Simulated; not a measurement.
**Run report: InP, single-point calculation**

System: InP (4 atoms in the cell).
Method: DFT, PBE, plane waves, PAW.

The structure was built on a prototype by a generator. The geometry comes from this level: r2SCAN.

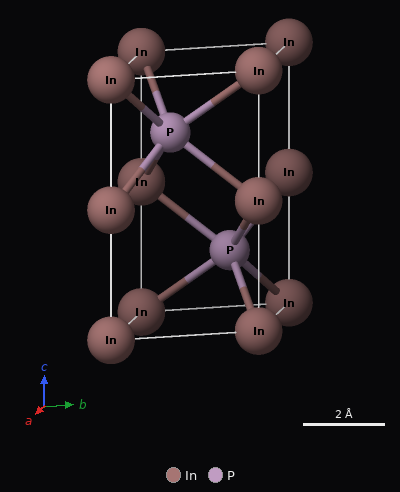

Figure 1. The structure (ball-and-stick view of the cell of the calculation, seen slightly off an axis). An atom can appear more than once, as a periodic image. Near neighbours in the periodic cell (some may lie outside the picture): In has 6 P at 2.76 Å; P has 6 In at 2.76 Å.

Input file
```yaml
crystal:
  lattice:
    - [3.8532866952, 0.0, 0.0]
    - [-1.9266433476, 3.3370441661, 0.0]
    - [0.0, 0.0, 6.553440747]
  atoms:
    - { symbol: In, position: [0.0, 0.0, 0.0] }
    - { symbol: In, position: [0.0, 0.0, 0.5] }
    - { symbol: P, position: [0.3333333333, 0.6666666667, 0.25] }
    - { symbol: P, position: [0.6666666667, 0.3333333333, 0.75] }
kpoints:
  mp_grid: { grid: [6, 6, 2] }
hamiltonian:
  xc: pbe
scf:
  occupations: { method: fermi_dirac, width: 0.02 }
output:
  optics:
    e_range: [0.5, 20]
    de: 0.2
    sigma: -0.1
    scissors: 0
    scheme: gaussian
    drude_damping: 0.1
    bands: scf
```

Machine: 4 threads of Arm Neoverse V1, 24 GiB of memory available, shared host.

Launch command:
```bash
dft run input.yaml --threads 4 --pin off --max-ram 3686MiB --backend cpu --events-out ev --progress --plain --runs-dir out
```

The program's output
```
Error: invalid value for `output.optics.sigma`: must be finite and > 0; got -0.1 eV
```

Outcome

```csv
quantity,value
outcome,refused by the program
space group (tolerance 0.01 Å),P6₃/mmc (194)
```

What went wrong

Some settings of this run were drawn to be unusual or wrong. The program refused the input: “invalid value for `output.optics.sigma`: must be finite and > 0; got -0.1 eV”

The run behind this (4 atoms in its input) lasted 0.05 s of wall time on 4 threads of Arm Neoverse V1. The machine was shared, and the program was a development build.
